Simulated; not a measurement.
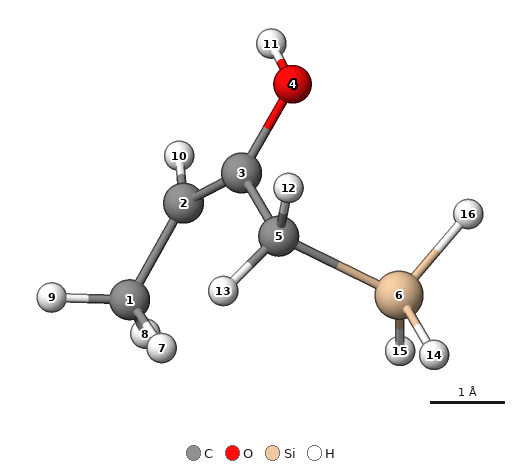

The starting structure (ball-and-stick view, seen at a tilt; atoms are numbered from 1 in the order of the input). Bond lengths as drawn: C–C 1.35 to 1.53 Å, C–H 1.06 to 1.13 Å, C–O 1.41 Å, C–Si 1.88 Å, H–O 1.05 Å and H–Si 1.43 to 1.48 Å.

## C₄H₁₀OSi: molecular dynamics (part 1 of 5)

- system: C₄H₁₀OSi, SMILES CC=C(O)C[SiH3]
- method: RKS B3LYP-D4/STO-3G

It belongs to a series of runs on one base structure; here: dynamics from the last frame of an earlier run. Figures and captions count atoms from 1; the log counts them from 0 in places.

**Log**
```
Engine: dft, x86_64-unknown-linux-gnu
Functional definition: B3LYP
  parameter a0 = 0.2
  parameter ax = 0.72
  parameter ac = 0.81
  exchange = (1 - a0 - ax)*slater_x + ax*b88_x + a0*exact_x
  correlation = (1 - ac)*vwn_rpa_c + ac*lyp_c
648 factors; integrals over basis functions are off by at most 1.3e-5 eV
mean field evaluation 1: about -14062.6733 eV, gradient 2.0e1 eV
mean field evaluation 2: about -14062.5364 eV, gradient 2.2e1 eV
mean field evaluation 4: about -14063.9668 eV, gradient 1.7e0 eV
mean field evaluation 8: about -14063.8802 eV, gradient 5.3e-2 eV
mean field -14063.88022243 eV, -516.8380653340 hartree, gradient 2.0e-5 eV, S^2 0.000000; 0 other end points of the search recorded, 0 dependent functions left out
the calculation of the forces begins
reference -14063.88044713 eV, -516.8380735916 hartree; 28, 28 occupied and 16, 16 virtual orbitals, 648 factors
md step     0: t =     0.00 fs  T =   700.0 K (target 700.0 K)  F+E_penalty+E_count = -14064.44616096 eV  E_kin = 1.266748 eV  conserved = -14063.17941297 eV  (24 SCF iters)
these checks for a lower state are left out or cut short: starts, cluster_reference, orbital_swaps, neighbouring_geometries, increment
648 factors; integrals over basis functions are off by at most 1.3e-5 eV
mean field evaluation 16: about -14063.9273 eV, gradient 1.2e0 eV
mean field -14063.83847818 eV, -516.8365312610 hartree, gradient 2.2e-5 eV, S^2 0.000000; 0 other end points of the search recorded, 0 dependent functions left out
the calculation of the forces begins
reference -14063.83870299 eV, -516.8365395225 hartree; 28, 28 occupied and 16, 16 virtual orbitals, 648 factors
md step     1: t =     0.50 fs  T =   677.2 K (target 700.0 K)  F+E_penalty+E_count = -14064.40470857 eV  E_kin = 1.225575 eV  conserved = -14063.17913420 eV  (27 SCF iters, 3 dispersion substeps)
[... from here on the SCF iterations and repeated set-up lines of each step are left out, up to the last step ...]
md step     2: t =     1.00 fs  T =   607.4 K (target 700.0 K)  F+E_penalty+E_count = -14064.27593133 eV  E_kin = 1.099244 eV  conserved = -14063.17669062 eV  (27 SCF iters, 3 dispersion substeps)
md step     3: t =     1.50 fs  T =   513.6 K (target 700.0 K)  F+E_penalty+E_count = -14064.10188600 eV  E_kin = 0.929373 eV  conserved = -14063.17252471 eV  (27 SCF iters, 3 dispersion substeps)
md step     4: t =     2.00 fs  T =   432.0 K (target 700.0 K)  F+E_penalty+E_count = -14063.95002367 eV  E_kin = 0.781745 eV  conserved = -14063.16830884 eV  (27 SCF iters, 3 dispersion substeps)
md step     5: t =     2.50 fs  T =   397.5 K (target 700.0 K)  F+E_penalty+E_count = -14063.88590496 eV  E_kin = 0.719364 eV  conserved = -14063.16660224 eV  (27 SCF iters, 3 dispersion substeps)
md step     6: t =     3.00 fs  T =   423.4 K (target 700.0 K)  F+E_penalty+E_count = -14063.93492421 eV  E_kin = 0.766223 eV  conserved = -14063.16880892 eV  (26 SCF iters, 3 dispersion substeps)
md step     7: t =     3.50 fs  T =   491.5 K (target 700.0 K)  F+E_penalty+E_count = -14064.06271558 eV  E_kin = 0.889492 eV  conserved = -14063.17339844 eV  (26 SCF iters, 3 dispersion substeps)
md step     8: t =     4.00 fs  T =   563.8 K (target 700.0 K)  F+E_penalty+E_count = -14064.19748854 eV  E_kin = 1.020364 eV  conserved = -14063.17739185 eV  (27 SCF iters, 3 dispersion substeps)
md step     9: t =     4.50 fs  T =   605.3 K (target 700.0 K)  F+E_penalty+E_count = -14064.27399105 eV  E_kin = 1.095297 eV  conserved = -14063.17907439 eV  (27 SCF iters, 3 dispersion substeps)
md step    10: t =     5.00 fs  T =   598.7 K (target 700.0 K)  F+E_penalty+E_count = -14064.26134897 eV  E_kin = 1.083379 eV  conserved = -14063.17847353 eV  (27 SCF iters, 3 dispersion substeps)
md step    11: t =     5.50 fs  T =   546.9 K (target 700.0 K)  F+E_penalty+E_count = -14064.16531738 eV  E_kin = 0.989646 eV  conserved = -14063.17630093 eV  (27 SCF iters, 3 dispersion substeps)
md step    12: t =     6.00 fs  T =   467.5 K (target 700.0 K)  F+E_penalty+E_count = -14064.01842887 eV  E_kin = 0.845932 eV  conserved = -14063.17324715 eV  (27 SCF iters, 3 dispersion substeps)
md step    13: t =     6.50 fs  T =   386.4 K (target 700.0 K)  F+E_penalty+E_count = -14063.86852632 eV  E_kin = 0.699335 eV  conserved = -14063.17005704 eV  (27 SCF iters, 3 dispersion substeps)
md step    14: t =     7.00 fs  T =   331.1 K (target 700.0 K)  F+E_penalty+E_count = -14063.76584432 eV  E_kin = 0.599089 eV  conserved = -14063.16773151 eV  (27 SCF iters, 3 dispersion substeps)
md step    15: t =     7.50 fs  T =   320.9 K (target 700.0 K)  F+E_penalty+E_count = -14063.74683573 eV  E_kin = 0.580687 eV  conserved = -14063.16724174 eV  (27 SCF iters, 3 dispersion substeps)
md step    16: t =     8.00 fs  T =   360.1 K (target 700.0 K)  F+E_penalty+E_count = -14063.81933970 eV  E_kin = 0.651680 eV  conserved = -14063.16889050 eV  (26 SCF iters, 3 dispersion substeps)
md step    17: t =     8.50 fs  T =   435.1 K (target 700.0 K)  F+E_penalty+E_count = -14063.95809825 eV  E_kin = 0.787435 eV  conserved = -14063.17207367 eV  (25 SCF iters, 3 dispersion substeps)
md step    18: t =     9.00 fs  T =   519.4 K (target 700.0 K)  F+E_penalty+E_count = -14064.11395848 eV  E_kin = 0.939893 eV  conserved = -14063.17570690 eV  (27 SCF iters, 3 dispersion substeps)
md step    19: t =     9.50 fs  T =   582.6 K (target 700.0 K)  F+E_penalty+E_count = -14064.23098072 eV  E_kin = 1.054221 eV  conserved = -14063.17868010 eV  (27 SCF iters, 3 dispersion substeps)
md step    20: t =    10.00 fs  T =   600.7 K (target 700.0 K)  F+E_penalty+E_count = -14064.26467813 eV  E_kin = 1.086978 eV  conserved = -14063.17993069 eV  (27 SCF iters, 3 dispersion substeps)
md step    21: t =    10.50 fs  T =   565.4 K (target 700.0 K)  F+E_penalty+E_count = -14064.19913874 eV  E_kin = 1.023117 eV  conserved = -14063.17856546 eV  (26 SCF iters, 3 dispersion substeps)
md step    22: t =    11.00 fs  T =   490.8 K (target 700.0 K)  F+E_penalty+E_count = -14064.05992635 eV  E_kin = 0.888226 eV  conserved = -14063.17453682 eV  (28 SCF iters, 3 dispersion substeps)
md step    23: t =    11.50 fs  T =   412.3 K (target 700.0 K)  F+E_penalty+E_count = -14063.91253439 eV  E_kin = 0.746118 eV  conserved = -14063.16951575 eV  (28 SCF iters, 3 dispersion substeps)
md step    24: t =    12.00 fs  T =   371.1 K (target 700.0 K)  F+E_penalty+E_count = -14063.83490284 eV  E_kin = 0.671587 eV  conserved = -14063.16665806 eV  (28 SCF iters, 3 dispersion substeps)
md step    25: t =    12.50 fs  T =   389.8 K (target 700.0 K)  F+E_penalty+E_count = -14063.86998285 eV  E_kin = 0.705354 eV  conserved = -14063.16822301 eV  (27 SCF iters, 3 dispersion substeps)
md step    26: t =    13.00 fs  T =   455.6 K (target 700.0 K)  F+E_penalty+E_count = -14063.99351095 eV  E_kin = 0.824382 eV  conserved = -14063.17302048 eV  (27 SCF iters, 3 dispersion substeps)
md step    27: t =    13.50 fs  T =   529.5 K (target 700.0 K)  F+E_penalty+E_count = -14064.13140039 eV  E_kin = 0.958156 eV  conserved = -14063.17749712 eV  (28 SCF iters, 3 dispersion substeps)
md step    28: t =    14.00 fs  T =   573.0 K (target 700.0 K)  F+E_penalty+E_count = -14064.21143814 eV  E_kin = 1.036873 eV  conserved = -14063.17923479 eV  (28 SCF iters, 3 dispersion substeps)
md step    29: t =    14.50 fs  T =   568.1 K (target 700.0 K)  F+E_penalty+E_count = -14064.20108833 eV  E_kin = 1.027981 eV  conserved = -14063.17821870 eV  (27 SCF iters, 3 dispersion substeps)
md step    30: t =    15.00 fs  T =   519.9 K (target 700.0 K)  F+E_penalty+E_count = -14064.11097291 eV  E_kin = 0.940920 eV  conserved = -14063.17559587 eV  (27 SCF iters, 3 dispersion substeps)
md step    31: t =    15.50 fs  T =   449.0 K (target 700.0 K)  F+E_penalty+E_count = -14063.97909921 eV  E_kin = 0.812580 eV  conserved = -14063.17245778 eV  (27 SCF iters, 3 dispersion substeps)
md step    32: t =    16.00 fs  T =   381.4 K (target 700.0 K)  F+E_penalty+E_count = -14063.85360126 eV  E_kin = 0.690275 eV  conserved = -14063.16961724 eV  (27 SCF iters, 3 dispersion substeps)
md step    33: t =    16.50 fs  T =   341.3 K (target 700.0 K)  F+E_penalty+E_count = -14063.77878573 eV  E_kin = 0.617578 eV  conserved = -14063.16782063 eV  (27 SCF iters, 3 dispersion substeps)
md step    34: t =    17.00 fs  T =   343.6 K (target 700.0 K)  F+E_penalty+E_count = -14063.78263317 eV  E_kin = 0.621862 eV  conserved = -14063.16770524 eV  (27 SCF iters, 3 dispersion substeps)
md step    35: t =    17.50 fs  T =   389.4 K (target 700.0 K)  F+E_penalty+E_count = -14063.86685013 eV  E_kin = 0.704735 eV  conserved = -14063.16940980 eV  (26 SCF iters, 3 dispersion substeps)
md step    36: t =    18.00 fs  T =   464.4 K (target 700.0 K)  F+E_penalty+E_count = -14064.00493589 eV  E_kin = 0.840323 eV  conserved = -14063.17234596 eV  (25 SCF iters, 3 dispersion substeps)
md step    37: t =    18.50 fs  T =   543.7 K (target 700.0 K)  F+E_penalty+E_count = -14064.15122422 eV  E_kin = 0.983970 eV  conserved = -14063.17551963 eV  (27 SCF iters, 3 dispersion substeps)
md step    38: t =    19.00 fs  T =   600.9 K (target 700.0 K)  F+E_penalty+E_count = -14064.25646260 eV  E_kin = 1.087353 eV  conserved = -14063.17799090 eV  (27 SCF iters, 3 dispersion substeps)
md step    39: t =    19.50 fs  T =   615.4 K (target 700.0 K)  F+E_penalty+E_count = -14064.28312832 eV  E_kin = 1.113650 eV  conserved = -14063.17902392 eV  (26 SCF iters, 3 dispersion substeps)
md step    40: t =    20.00 fs  T =   580.2 K (target 700.0 K)  F+E_penalty+E_count = -14064.21770811 eV  E_kin = 1.049891 eV  conserved = -14063.17802277 eV  (27 SCF iters, 3 dispersion substeps)
md step    41: t =    20.50 fs  T =   505.9 K (target 700.0 K)  F+E_penalty+E_count = -14064.07959716 eV  E_kin = 0.915580 eV  conserved = -14063.17483184 eV  (27 SCF iters, 3 dispersion substeps)
md step    42: t =    21.00 fs  T =   421.6 K (target 700.0 K)  F+E_penalty+E_count = -14063.92200379 eV  E_kin = 0.763004 eV  conserved = -14063.17034709 eV  (27 SCF iters, 3 dispersion substeps)
md step    43: t =    21.50 fs  T =   365.4 K (target 700.0 K)  F+E_penalty+E_count = -14063.81625456 eV  E_kin = 0.661268 eV  conserved = -14063.16679938 eV  (27 SCF iters, 3 dispersion substeps)
md step    44: t =    22.00 fs  T =   366.1 K (target 700.0 K)  F+E_penalty+E_count = -14063.81698132 eV  E_kin = 0.662540 eV  conserved = -14063.16670331 eV  (27 SCF iters, 3 dispersion substeps)
md step    45: t =    22.50 fs  T =   424.1 K (target 700.0 K)  F+E_penalty+E_count = -14063.92526505 eV  E_kin = 0.767491 eV  conserved = -14063.17053899 eV  (27 SCF iters, 3 dispersion substeps)
md step    46: t =    23.00 fs  T =   508.5 K (target 700.0 K)  F+E_penalty+E_count = -14064.08254725 eV  E_kin = 0.920152 eV  conserved = -14063.17577102 eV  (27 SCF iters, 3 dispersion substeps)
md step    47: t =    23.50 fs  T =   576.1 K (target 700.0 K)  F+E_penalty+E_count = -14064.20755318 eV  E_kin = 1.042478 eV  conserved = -14063.17917501 eV  (28 SCF iters, 3 dispersion substeps)
md step    48: t =    24.00 fs  T =   596.5 K (target 700.0 K)  F+E_penalty+E_count = -14064.24413518 eV  E_kin = 1.079529 eV  conserved = -14063.17949906 eV  (28 SCF iters, 3 dispersion substeps)
md step    49: t =    24.50 fs  T =   564.0 K (target 700.0 K)  F+E_penalty+E_count = -14064.18241841 eV  E_kin = 1.020667 eV  conserved = -14063.17743859 eV  (28 SCF iters, 3 dispersion substeps)
md step    50: t =    25.00 fs  T =   493.5 K (target 700.0 K)  F+E_penalty+E_count = -14064.05085167 eV  E_kin = 0.893031 eV  conserved = -14063.17424230 eV  (27 SCF iters, 3 dispersion substeps)
md step    51: t =    25.50 fs  T =   411.1 K (target 700.0 K)  F+E_penalty+E_count = -14063.89777990 eV  E_kin = 0.743905 eV  conserved = -14063.17093722 eV  (28 SCF iters, 3 dispersion substeps)
md step    52: t =    26.00 fs  T =   344.8 K (target 700.0 K)  F+E_penalty+E_count = -14063.77465243 eV  E_kin = 0.623910 eV  conserved = -14063.16835495 eV  (28 SCF iters, 3 dispersion substeps)
md step    53: t =    26.50 fs  T =   316.5 K (target 700.0 K)  F+E_penalty+E_count = -14063.72192882 eV  E_kin = 0.572787 eV  conserved = -14063.16725084 eV  (28 SCF iters, 3 dispersion substeps)
md step    54: t =    27.00 fs  T =   335.7 K (target 700.0 K)  F+E_penalty+E_count = -14063.75693874 eV  E_kin = 0.607516 eV  conserved = -14063.16803928 eV  (28 SCF iters, 3 dispersion substeps)
md step    55: t =    27.50 fs  T =   395.9 K (target 700.0 K)  F+E_penalty+E_count = -14063.86767092 eV  E_kin = 0.716458 eV  conserved = -14063.17041515 eV  (25 SCF iters, 3 dispersion substeps)
md step    56: t =    28.00 fs  T =   477.4 K (target 700.0 K)  F+E_penalty+E_count = -14064.01752833 eV  E_kin = 0.863978 eV  conserved = -14063.17347133 eV  (28 SCF iters, 3 dispersion substeps)
md step    57: t =    28.50 fs  T =   554.6 K (target 700.0 K)  F+E_penalty+E_count = -14064.15919361 eV  E_kin = 1.003706 eV  conserved = -14063.17627254 eV  (27 SCF iters, 3 dispersion substeps)
md step    58: t =    29.00 fs  T =   604.1 K (target 700.0 K)  F+E_penalty+E_count = -14064.24954555 eV  E_kin = 1.093119 eV  conserved = -14063.17819374 eV  (28 SCF iters, 3 dispersion substeps)
md step    59: t =    29.50 fs  T =   610.4 K (target 700.0 K)  F+E_penalty+E_count = -14064.26046865 eV  E_kin = 1.104522 eV  conserved = -14063.17875332 eV  (28 SCF iters, 3 dispersion substeps)
md step    60: t =    30.00 fs  T =   571.1 K (target 700.0 K)  F+E_penalty+E_count = -14064.18708886 eV  E_kin = 1.033484 eV  conserved = -14063.17743004 eV  (28 SCF iters, 3 dispersion substeps)
md step    61: t =    30.50 fs  T =   500.5 K (target 700.0 K)  F+E_penalty+E_count = -14064.05506870 eV  E_kin = 0.905744 eV  conserved = -14063.17408496 eV  (28 SCF iters, 3 dispersion substeps)
md step    62: t =    31.00 fs  T =   428.9 K (target 700.0 K)  F+E_penalty+E_count = -14063.92049232 eV  E_kin = 0.776220 eV  conserved = -14063.16985684 eV  (28 SCF iters, 3 dispersion substeps)
md step    63: t =    31.50 fs  T =   391.9 K (target 700.0 K)  F+E_penalty+E_count = -14063.85026805 eV  E_kin = 0.709246 eV  conserved = -14063.16734907 eV  (29 SCF iters, 3 dispersion substeps)
md step    64: t =    32.00 fs  T =   409.5 K (target 700.0 K)  F+E_penalty+E_count = -14063.88268624 eV  E_kin = 0.740985 eV  conserved = -14063.16877106 eV  (29 SCF iters, 3 dispersion substeps)
md step    65: t =    32.50 fs  T =   470.1 K (target 698.2 K)  F+E_penalty+E_count = -14063.99605005 eV  E_kin = 0.850656 eV  conserved = -14063.17329508 eV  (29 SCF iters, 3 dispersion substeps)
md step    66: t =    33.00 fs  T =   537.3 K (target 694.6 K)  F+E_penalty+E_count = -14064.12107375 eV  E_kin = 0.972386 eV  conserved = -14063.17755844 eV  (28 SCF iters, 3 dispersion substeps)
md step    67: t =    33.50 fs  T =   574.9 K (target 691.1 K)  F+E_penalty+E_count = -14064.18945148 eV  E_kin = 1.040301 eV  conserved = -14063.17910419 eV  (28 SCF iters, 3 dispersion substeps)
md step    68: t =    34.00 fs  T =   566.3 K (target 687.5 K)  F+E_penalty+E_count = -14064.17173400 eV  E_kin = 1.024861 eV  conserved = -14063.17794845 eV  (28 SCF iters, 3 dispersion substeps)
md step    69: t =    34.50 fs  T =   517.8 K (target 683.9 K)  F+E_penalty+E_count = -14064.08030951 eV  E_kin = 0.937093 eV  conserved = -14063.17536711 eV  (28 SCF iters, 3 dispersion substeps)
md step    70: t =    35.00 fs  T =   449.0 K (target 680.3 K)  F+E_penalty+E_count = -14063.95196197 eV  E_kin = 0.812564 eV  conserved = -14063.17252063 eV  (28 SCF iters, 3 dispersion substeps)
md step    71: t =    35.50 fs  T =   383.3 K (target 676.8 K)  F+E_penalty+E_count = -14063.82977198 eV  E_kin = 0.693590 eV  conserved = -14063.17015472 eV  (28 SCF iters, 3 dispersion substeps)
md step    72: t =    36.00 fs  T =   340.6 K (target 673.2 K)  F+E_penalty+E_count = -14063.75036650 eV  E_kin = 0.616287 eV  conserved = -14063.16880691 eV  (28 SCF iters, 3 dispersion substeps)
md step    73: t =    36.50 fs  T =   332.3 K (target 669.6 K)  F+E_penalty+E_count = -14063.73473933 eV  E_kin = 0.601365 eV  conserved = -14063.16881920 eV  (25 SCF iters, 3 dispersion substeps)
md step    74: t =    37.00 fs  T =   358.6 K (target 666.0 K)  F+E_penalty+E_count = -14063.78283801 eV  E_kin = 0.648953 eV  conserved = -14063.17008360 eV  (29 SCF iters, 3 dispersion substeps)
md step    75: t =    37.50 fs  T =   409.0 K (target 662.5 K)  F+E_penalty+E_count = -14063.87517647 eV  E_kin = 0.740188 eV  conserved = -14063.17204199 eV  (29 SCF iters, 3 dispersion substeps)
md step    76: t =    38.00 fs  T =   467.0 K (target 658.9 K)  F+E_penalty+E_count = -14063.98112347 eV  E_kin = 0.845030 eV  conserved = -14063.17413811 eV  (29 SCF iters, 3 dispersion substeps)
md step    77: t =    38.50 fs  T =   514.3 K (target 655.3 K)  F+E_penalty+E_count = -14064.06764283 eV  E_kin = 0.930685 eV  conserved = -14063.17612813 eV  (28 SCF iters, 3 dispersion substeps)
md step    78: t =    39.00 fs  T =   534.3 K (target 651.7 K)  F+E_penalty+E_count = -14064.10428366 eV  E_kin = 0.966916 eV  conserved = -14063.17775299 eV  (28 SCF iters, 3 dispersion substeps)
md step    79: t =    39.50 fs  T =   515.1 K (target 648.2 K)  F+E_penalty+E_count = -14064.06869729 eV  E_kin = 0.932107 eV  conserved = -14063.17820185 eV  (28 SCF iters, 3 dispersion substeps)
md step    80: t =    40.00 fs  T =   456.3 K (target 644.6 K)  F+E_penalty+E_count = -14063.95927402 eV  E_kin = 0.825687 eV  conserved = -14063.17634479 eV  (28 SCF iters, 3 dispersion substeps)
md step    81: t =    40.50 fs  T =   376.9 K (target 641.0 K)  F+E_penalty+E_count = -14063.81042864 eV  E_kin = 0.682108 eV  conserved = -14063.17207400 eV  (27 SCF iters, 3 dispersion substeps)
md step    82: t =    41.00 fs  T =   314.0 K (target 637.4 K)  F+E_penalty+E_count = -14063.69123609 eV  E_kin = 0.568298 eV  conserved = -14063.16753181 eV  (29 SCF iters, 3 dispersion substeps)
md step    83: t =    41.50 fs  T =   304.4 K (target 633.9 K)  F+E_penalty+E_count = -14063.67164116 eV  E_kin = 0.550871 eV  conserved = -14063.16613054 eV  (29 SCF iters, 3 dispersion substeps)
```

Timing: the B3LYP-D4/STO-3G dynamics run behind this (16 atoms in its input) took 14 min (wall time) on one thread (processor not recorded). The command was `dft run input.yaml --threads 1 --pin off --max-ram 2048MiB --backend cpu --events-out ev --progress --plain --runs-dir out`. The program was a development build.
